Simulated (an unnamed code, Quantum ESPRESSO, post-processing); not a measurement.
# honeycomb CdO, 1 layer in a field-effect set-up, part 4 of 7

Wanted: induced charge and band edges of honeycomb CdO, 1 layer beside a charged plate.

Quantum ESPRESSO 7.5; plane-wave DFT, PBE, GBRV ultrasoft pseudopotentials; geometry by the unnamed code with PAW datasets.

So far. Step 3 (SCF with pw.x: neutral sheet, no gate): The run needed 14 iterations to bring the estimated error under 1e-07 Ry. Step 6 (Band structure: neutral sheet, no gate): Along this path the valence top lies at Γ and the conduction bottom at Γ.

## Step 7: SCF with pw.x: charge 0.0235 e against a gate

gate = .true. adds a charged plate at zgate that balances tot_charge; a barrier (block_1 to block_2, block_height) keeps the electrons off it, and dipfield leaves the far side free of field. Negative tot_charge adds electrons. The total energies that the log prints beside a gate are not used here.

File g1.in:

```
&control
  prefix = 'g1'
  outdir = './out'
  pseudo_dir = './pseudo'
  calculation = 'scf'
  tprnfor = .true.
  tefield = .true.
  dipfield = .true.
  gate = .true.
/
&system
  ibrav = 0
  nat = 2
  ntyp = 2
  ecutwfc = 40
  ecutrho = 200
  occupations = 'smearing'
  smearing = 'fd'
  degauss = 0.004
  edir = 3
  emaxpos = 0.251636
  eopreg = 0.01
  eamp = 0.0
  zgate = 0.263636
  block = .true.
  block_1 = 0.172727
  block_2 = 0.354545
  block_height = 2.0
  tot_charge = 0.0235
  nbnd = 15
/
&electrons
  conv_thr = 1e-07
  mixing_beta = 0.4
  electron_maxstep = 120
  mixing_mode = 'local-TF'
  startingpot = 'file'
/
ATOMIC_SPECIES
  O   15.9990  o_pbe_v1.2.uspp.F.UPF
  Cd  112.4140  cd_pbe_v1.uspp.F.UPF
CELL_PARAMETERS angstrom
  3.66607671980194 0.00000000000000 0.00000000000000
  -1.83303835990097 3.17491557157121 -0.00000000000000
  0.00000000000000 -0.00000000000000 22.00000000000000
ATOMIC_POSITIONS crystal
  O   0.666666666667 0.333333333333 0.499999880771
  Cd  0.333333333333 0.666666666667 0.500000119229
K_POINTS automatic
  12 12 1 0 0 0
```

On the command line:

```bash
$ cp -r out/g0.save out/g1.save
$ OMP_NUM_THREADS=1 mpirun -n 4 pw.x -nk 4 -in g1.in > g1.out
```

Output:

```text
[banner, memory and clock lines left out]
Program PWSCF v.7.5 starts
[citation notice left out]

[...]
Message from routine setup:
[...]
bravais-lattice index     =            0
     lattice parameter (alat)  =       6.9279  a.u.
     unit-cell volume          =    1728.0369 (a.u.)^3
     number of atoms/cell      =            2
     number of atomic types    =            2
     number of electrons       =        17.98
     number of Kohn-Sham states=           15
     kinetic-energy cutoff     =      40.0000  Ry
     charge density cutoff     =     200.0000  Ry
     scf convergence threshold =      1.0E-07
     mixing beta               =       0.4000
     number of iterations used =            8  local-TF  mixing
     Exchange-correlation= SLA  PW   PBE  PBE
                           (   1   4   3   4   0   0   0)

[...]
PseudoPot. # 1 for O  read from file:
     ./pseudo/o_pbe_v1.2.uspp.F.UPF
     Pseudo is Ultrasoft + core correction, Zval =  6.0
     Generated by new atomic code, or converted to UPF format
     Using radial grid of  737 points,  5 beta functions with:
                l(1) =   0
                l(2) =   0
                l(3) =   1
                l(4) =   1
                l(5) =   2
     Q(r) pseudized with  8 coefficients,  rinner =    0.900   0.900   0.900
                                                       0.900   0.900

     PseudoPot. # 2 for Cd read from file:
     ./pseudo/cd_pbe_v1.uspp.F.UPF
     Pseudo is Ultrasoft + core correction, Zval = 12.0
     Generated by new atomic code, or converted to UPF format
     Using radial grid of  889 points,  6 beta functions with:
                l(1) =   0
                l(2) =   0
                l(3) =   1
                l(4) =   1
                l(5) =   2
                l(6) =   2
     Q(r) pseudized with  6 coefficients,  rinner =    1.000   1.000   1.000
                                                       1.000   1.000

     atomic species   valence    mass     pseudopotential
     O                 6.00    15.99900     O ( 1.00)
     Cd               12.00   112.41400     Cd( 1.00)

      6 Sym. Ops. (no inversion) found

                                    s                        frac. trans.

      isym =  1     identity

 cryst.   s( 1) = (     1          0          0      )
                  (     0          1          0      )
                  (     0          0          1      )

 cart.    s( 1) = (  1.0000000  0.0000000  0.0000000 )
                  (  0.0000000  1.0000000  0.0000000 )
                  (  0.0000000  0.0000000  1.0000000 )

      isym =  2     120 deg rotation - cryst. axis [0,0,1]

 cryst.   s( 2) = (     0          1          0      )
                  (    -1         -1          0      )
                  (     0          0          1      )

 cart.    s( 2) = ( -0.5000000 -0.8660254  0.0000000 )
                  (  0.8660254 -0.5000000  0.0000000 )
                  (  0.0000000  0.0000000  1.0000000 )

      isym =  3     120 deg rotation - cryst. axis [0,0,-1]

 cryst.   s( 3) = (    -1         -1          0      )
                  (     1          0          0      )
                  (     0          0          1      )

 cart.    s( 3) = ( -0.5000000  0.8660254  0.0000000 )
                  ( -0.8660254 -0.5000000  0.0000000 )
                  (  0.0000000  0.0000000  1.0000000 )

      isym =  4     inv. 180 deg rotation - cart. axis [1,0,0]

 cryst.   s( 4) = (    -1          0          0      )
                  (     1          1          0      )
                  (     0          0          1      )

 cart.    s( 4) = ( -1.0000000  0.0000000  0.0000000 )
                  (  0.0000000  1.0000000  0.0000000 )
                  (  0.0000000  0.0000000  1.0000000 )

      isym =  5     inv. 180 deg rotation - cryst. axis [0,1,0]

 cryst.   s( 5) = (     1          1          0      )
                  (     0         -1          0      )
                  (     0          0          1      )

 cart.    s( 5) = (  0.5000000  0.8660254  0.0000000 )
                  (  0.8660254 -0.5000000  0.0000000 )
                  (  0.0000000  0.0000000  1.0000000 )

      isym =  6     inv. 180 deg rotation - cryst. axis [1,1,0]

 cryst.   s( 6) = (     0         -1          0      )
                  (    -1          0          0      )
                  (     0          0          1      )

 cart.    s( 6) = (  0.5000000 -0.8660254  0.0000000 )
                  ( -0.8660254 -0.5000000  0.0000000 )
                  (  0.0000000  0.0000000  1.0000000 )

[...]
number of k points=    19  Fermi-Dirac smearing, width (Ry)=  0.0040
[...]
Dense  grid:    82615 G-vectors     FFT dimensions: (  32,  32, 192)

     Smooth grid:    58895 G-vectors     FFT dimensions: (  27,  27, 180)

     Adding charged plate to compensate the charge of the system - add_gatefield
     see PRB 89, 245406 (2014), works only for 2D systems perpendicular to z
                                i.e. 3rd lattice vector is (0,0,c)

        prefactor of the potential in [Ha a.u.]:     0.003552
               position of the gate within cell:     0.26364
         ion-gate + gate-gate contribution to the total energy:     0.960796
                         gate-gate contribution:     0.000578

        Adding potential to prevent charge spilling into region of the gate
[...]
Dipole                0.1589 Ry au,          0.4039 Debye
[...]
total energy              =    -146.08765612 Ry
     estimated scf accuracy    <       0.00003893 Ry

     iteration #  5     ecut=    40.00 Ry     beta= 0.40
[...]
[...]
------------------
[...]
negative rho (up, down):  2.344E-02 0.000E+00

[...]
Dipole                0.1487 Ry au,          0.3778 Debye
[...]
total energy              =    -146.08767001 Ry
     estimated scf accuracy    <       0.00002614 Ry

     iteration #  6     ecut=    40.00 Ry     beta= 0.40
[...]
[...]
------------------
[...]
negative rho (up, down):  2.337E-02 0.000E+00

[...]
Dipole                0.1479 Ry au,          0.3759 Debye
[...]
total energy              =    -146.08767342 Ry
     estimated scf accuracy    <       0.00001341 Ry

[...]
iteration # 10     ecut=    40.00 Ry     beta= 0.40
[...]
[...]
------------------
[...]
negative rho (up, down):  2.356E-02 0.000E+00

[...]
Dipole                0.1722 Ry au,          0.4378 Debye
[...]
total energy              =    -146.08767217 Ry
     estimated scf accuracy    <       0.00000097 Ry

     iteration # 11     ecut=    40.00 Ry     beta= 0.40
[...]
[...]
------------------
[...]
negative rho (up, down):  2.361E-02 0.000E+00

[...]
Dipole                0.1731 Ry au,          0.4400 Debye
[...]
total energy              =    -146.08767207 Ry
     estimated scf accuracy    <       0.00000030 Ry

     iteration # 12     ecut=    40.00 Ry     beta= 0.40
[...]
[...]
------------------
[...]
negative rho (up, down):  2.360E-02 0.000E+00

[...]
Dipole                0.1731 Ry au,          0.4401 Debye
[...]
total energy              =    -146.08767214 Ry
     estimated scf accuracy    <       0.00000025 Ry

     iteration # 13     ecut=    40.00 Ry     beta= 0.40
[...]
[...]
------------------
[...]
negative rho (up, down):  2.362E-02 0.000E+00

[...]
Dipole                0.1728 Ry au,          0.4392 Debye
[...]
End of self-consistent calculation

          k = 0.0000 0.0000 0.0000 (  7301 PWs)   bands (ev):

   -20.2499 -11.0484 -11.0484 -10.1221 -10.1221 -10.0626  -5.3981  -3.6498
    -3.6498  -2.7938   0.6235   1.1178   1.7561   2.6079   3.6721

     occupation numbers
     1.0000   1.0000   1.0000   1.0000   1.0000   1.0000   1.0000   0.5211
     0.5211   0.0000   0.0000   0.0000   0.0000   0.0000   0.0000

          k = 0.0000 0.0962 0.0000 (  7298 PWs)   bands (ev):

   -20.2338 -11.0384 -11.0068 -10.1474 -10.1247 -10.0469  -5.3255  -4.0847
    -3.7544  -2.3660   0.6991   1.2114   1.8441   2.6996   3.7745

     occupation numbers
     1.0000   1.0000   1.0000   1.0000   1.0000   1.0000   1.0000   0.9997
     0.8815   0.0000   0.0000   0.0000   0.0000   0.0000   0.0000

[...]
the Fermi energy is    -3.6452 ev

!    total energy              =    -146.08767208 Ry
     estimated scf accuracy    <       0.00000005 Ry
     smearing contrib. (-TS)   =      -0.00020794 Ry
     internal energy E=F+TS    =    -146.08746414 Ry

     The total energy is F=E-TS. E is the sum of the following terms:
     one-electron contribution =    -613.65075922 Ry
     hartree contribution      =     315.40498873 Ry
     xc contribution           =     -46.63614912 Ry
     ewald contribution        =     197.83344200 Ry
     electric field correction =       0.00021714 Ry
     gate field correction     =       0.96079631 Ry

     convergence has been achieved in  13 iterations

     negative rho (up, down):  2.362E-02 0.000E+00

     Forces acting on atoms (cartesian axes, Ry/au):

     atom    1 type  1   force =     0.00000000    0.00000000    0.00234188
     atom    2 type  2   force =     0.00000000    0.00000000   -0.00234188
     The non-local contrib.  to forces
     atom    1 type  1   force =     0.00000000   -0.00000000    0.01927862
     atom    2 type  2   force =     0.00000000    0.00000000   -0.00250970
     The ionic contribution  to forces
     atom    1 type  1   force =    -0.00000000    0.00000000   -0.00008901
     atom    2 type  2   force =     0.00000000   -0.00000000    0.00008901
     The local contribution  to forces
     atom    1 type  1   force =    -0.00000000    0.00000000    0.02100905
     atom    2 type  2   force =     0.00000000   -0.00000000    0.07572916
     The core correction contribution to forces
     atom    1 type  1   force =    -0.00000000    0.00000000   -0.00015537
     atom    2 type  2   force =     0.00000000   -0.00000000    0.00051277
     The Hubbard contrib.    to forces
     atom    1 type  1   force =     0.00000000    0.00000000    0.00000000
     atom    2 type  2   force =     0.00000000    0.00000000    0.00000000
     The SCF correction term to forces
     atom    1 type  1   force =    -0.00000001   -0.00000000   -0.00028671
     atom    2 type  2   force =     0.00000002    0.00000001   -0.00119240

     Gate contribution to forces:
     atom    1 type  1   force =     0.00000000   -0.00000000   -0.02247669
     atom    2 type  2   force =     0.00000000   -0.00000000   -0.04495335

     Total force =     0.003312     Total SCF correction =     0.001226
     SCF correction compared to forces is large: reduce conv_thr to get better values

[...]
```

This step gave:

| Item | Value |
| --- | --- |
| Fermi energy | -3.645 eV |

The run needed 13 iterations to bring the estimated error under 1e-07 Ry.

## Step 8: Valence density

File g1.rho.in:

```
&inputpp
  prefix = 'g1'
  outdir = './out'
  filplot = 'g1.rho.dat'
  plot_num = 0
/
```

On the command line:

```bash
$ OMP_NUM_THREADS=1 mpirun -n 4 pp.x -in g1.rho.in > g1.rho.out
```

This step gave:

* electrons by integration: 17.98 e

The density integrates to 17.977 electrons, as the 17.98 of the input ask.

## Step 9: Potential by pp.x

The potential should show the barrier, the kink at the plate, the step of the dipole correction and a flat far side.

File g1.pot.in:

```
&inputpp
  prefix = 'g1'
  outdir = './out'
  filplot = 'g1.pot.dat'
  plot_num = 11
/
```

On the command line:

```bash
$ OMP_NUM_THREADS=1 mpirun -n 4 pp.x -in g1.pot.in > g1.pot.out
```

Output:

```text
[banner, memory and clock lines left out]
Program POST-PROC v.7.5 starts
[citation notice left out]

[...]
./out/g1.save/

[...]
negative rho (up, down):  2.362E-02 0.000E+00

     Adding external electric field

     Computed dipole along edir(3) :
        Dipole                0.1728 Ry au,          0.4392 Debye
        Dipole field          0.0013 Ry au,

        Potential amp.       -0.1034 Ry
        Total length         41.1582 bohr

     Calling punch_plot, plot_num =  11

     Adding external electric field

     Computed dipole along edir(3) :
        Dipole                0.1728 Ry au,          0.4392 Debye
        Dipole field          0.0013 Ry au,

        Potential amp.       -0.1034 Ry
        Total length         41.1582 bohr

     Writing data to file  g1.pot.dat
     Message from routine chdens:
     namelist plot not found or invalid, exiting
```

Electrostatic potential energy of an electron, with the sawtooth; zero at the Fermi level. Potential energy, planar mean against z:

| z (Å) | potential energy, planar mean (eV) |
| --- | --- |
| 0 | 5.03 |
| 1 | 5.03 |
| 2 | 5.03 |
| 3 | 5.03 |
| 4 | 29.8 |
| 5 | 32.2 |
| 6 | 33.6 |
| 7 | 33.2 |
| 8 | 5.65 |
| 9 | 5.21 |
| 10 | 2.76 |
| 11 | -12.7 |
| 12 | 2.70 |
| 13 | 4.92 |
| 14 | 5.03 |
| 15 | 5.03 |
| 16 | 5.03 |
| 17 | 5.03 |
| 18 | 5.03 |
| 19 | 5.03 |
| 20 | 5.03 |
| 21 | 5.03 |

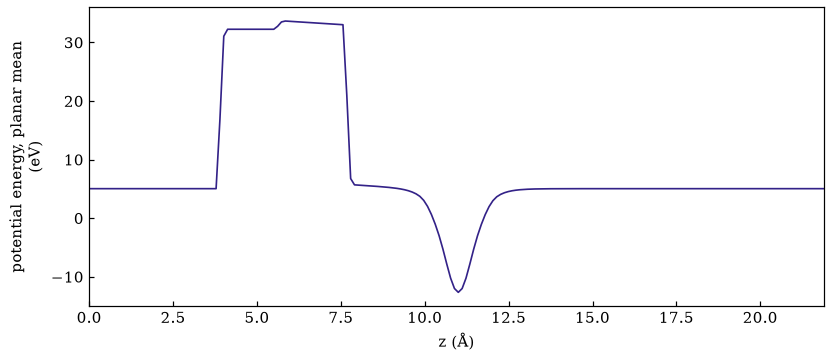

Potential energy, planar mean, plotted against z.

## Step 10: Induced charge

The planar mean by z:

| z (Å) | planar mean (e/Å³) |
| --- | --- |
| 5 | -9.8e-8 |
| 6 | -1.4e-6 |
| 7 | -1.9e-5 |
| 8 | -1.3e-4 |
| 9 | -4.5e-4 |
| 10 | -0.00123 |
| 11 | -0.00157 |
| 12 | 1.5e-4 |
| 13 | 1.2e-5 |
| 14 | 6.6e-7 |
| 15 | 2.7e-8 |

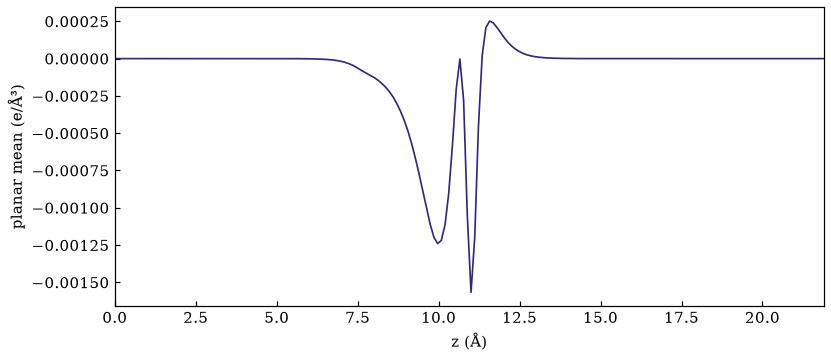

Planar mean, plotted against z.

Running integral, electrons below z against z:

| z (Å) | running integral, electrons below z (e/Å²) |
| --- | --- |
| 4 | -3.3e-9 |
| 6 | -5.9e-7 |
| 8 | -8.1e-5 |
| 10 | -0.00127 |
| 12 | -0.00207 |
| 14 | -0.00202 |
| 16 | -0.00202 |
| 18 | -0.00202 |
| 20 | -0.00202 |

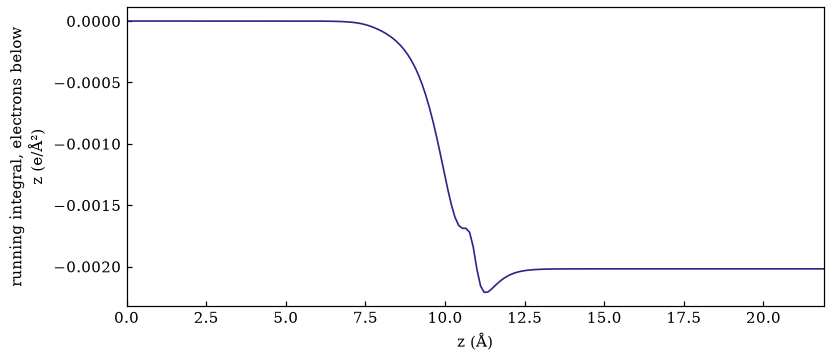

Running integral, electrons below z against z.

## Step 11: Ground state: charge 0.0704 e against a gate

g2.in is the input of step 7 with these lines changed:

```diff
@@ -1,3 +1,3 @@
 &control
-  prefix = 'g1'
+  prefix = 'g2'
   outdir = './out'
@@ -28,3 +28,3 @@
   block_height = 2.0
-  tot_charge = 0.0235
+  tot_charge = 0.0704
   nbnd = 15
```

On the command line:

```bash
$ cp -r out/g1.save out/g2.save
$ OMP_NUM_THREADS=1 mpirun -n 4 pw.x -nk 4 -in g2.in > g2.out
```

Output:

```text
[banner, memory and clock lines left out]
Program PWSCF v.7.5 starts
[...]
Message from routine setup:
[...]
number of electrons       =        17.93
     number of Kohn-Sham states=           15
     kinetic-energy cutoff     =      40.0000  Ry
     charge density cutoff     =     200.0000  Ry
[...]
number of k points=    19  Fermi-Dirac smearing, width (Ry)=  0.0040
[...]
Dense  grid:    82615 G-vectors     FFT dimensions: (  32,  32, 192)
[...]
The initial density is read from file :
[...]
negative rho (up, down):  2.356E-02 0.000E+00
[...]
Starting wfcs are   13 randomized atomic wfcs +    2 random wfcs
[...]
negative rho (up, down):  2.353E-02 0.000E+00
[...]
estimated scf accuracy    <       0.00551009 Ry
[...]
negative rho (up, down):  2.404E-02 0.000E+00
[...]
estimated scf accuracy    <       0.00298156 Ry
[...]
negative rho (up, down):  2.424E-02 0.000E+00
[...]
estimated scf accuracy    <       0.00057260 Ry
[...]
negative rho (up, down):  2.411E-02 0.000E+00
[...]
estimated scf accuracy    <       0.00011403 Ry
[...]
negative rho (up, down):  2.370E-02 0.000E+00
[...]
estimated scf accuracy    <       0.00006672 Ry
[...]
negative rho (up, down):  2.348E-02 0.000E+00
[...]
estimated scf accuracy    <       0.00003044 Ry
[...]
negative rho (up, down):  2.337E-02 0.000E+00
[...]
estimated scf accuracy    <       0.00002173 Ry
[...]
negative rho (up, down):  2.354E-02 0.000E+00
[...]
estimated scf accuracy    <       0.00001172 Ry
[...]
negative rho (up, down):  2.350E-02 0.000E+00
[...]
estimated scf accuracy    <       0.00000978 Ry
[...]
negative rho (up, down):  2.352E-02 0.000E+00
[...]
estimated scf accuracy    <       0.00000389 Ry
[...]
negative rho (up, down):  2.354E-02 0.000E+00
[...]
estimated scf accuracy    <       0.00000072 Ry
[...]
negative rho (up, down):  2.357E-02 0.000E+00
[...]
estimated scf accuracy    <       0.00000018 Ry
[...]
negative rho (up, down):  2.356E-02 0.000E+00
[...]
Total length         41.1582 bohr
[...]
estimated scf accuracy    <       0.00000022 Ry
[...]
negative rho (up, down):  2.359E-02 0.000E+00
[...]
Computed dipole along edir(3) :
[...]
Dipole                0.5400 Ry au,          1.3724 Debye
        Dipole field          0.0039 Ry au,
        Potential amp.       -0.3232 Ry
        Total length         41.1582 bohr
[...]
the Fermi energy is    -4.0988 ev
!    total energy              =    -144.28690400 Ry
     estimated scf accuracy    <       0.00000004 Ry
     smearing contrib. (-TS)   =      -0.00033396 Ry
     internal energy E=F+TS    =    -144.28657004 Ry
[...]
one-electron contribution =    -612.49719843 Ry
     hartree contribution      =     314.09583768 Ry
     xc contribution           =     -46.60598861 Ry
     ewald contribution        =     197.83344200 Ry
     electric field correction =       0.00212024 Ry
     gate field correction     =       2.88521707 Ry
     convergence has been achieved in  14 iterations
     negative rho (up, down):  2.359E-02 0.000E+00
[...]
Total force =     0.010451     Total SCF correction =     0.000490
[...]
```

Numbers from this step:

| Property | Result |
| --- | --- |
| Fermi energy | -4.099 eV |

## Step 12: Density by pp.x

File g2.rho.in:

```
&inputpp
  prefix = 'g2'
  outdir = './out'
  filplot = 'g2.rho.dat'
  plot_num = 0
/
```

On the command line:

```bash
$ OMP_NUM_THREADS=1 mpirun -n 4 pp.x -in g2.rho.in > g2.rho.out
```

Read from the output:

| Property | Result |
| --- | --- |
| electrons by integration | 17.93 e |

(Part 4 of 7 ends here.)

[Logs are printed without paths, hosts, clocks, repeated set-up lines and the standing remarks that a program may print on its own settings, such as how far it seeks lower states.]

[Hosts, paths, dates, database ids (printed as entryN), source tags and the programs' standing remarks are cut or masked in the printed files.]

[Maps of the electrostatic potential energy from the unnamed code leave out the sawtooth potential of an applied field or a dipole correction, so their vacuum need not be flat; planar profiles and work functions include it.]
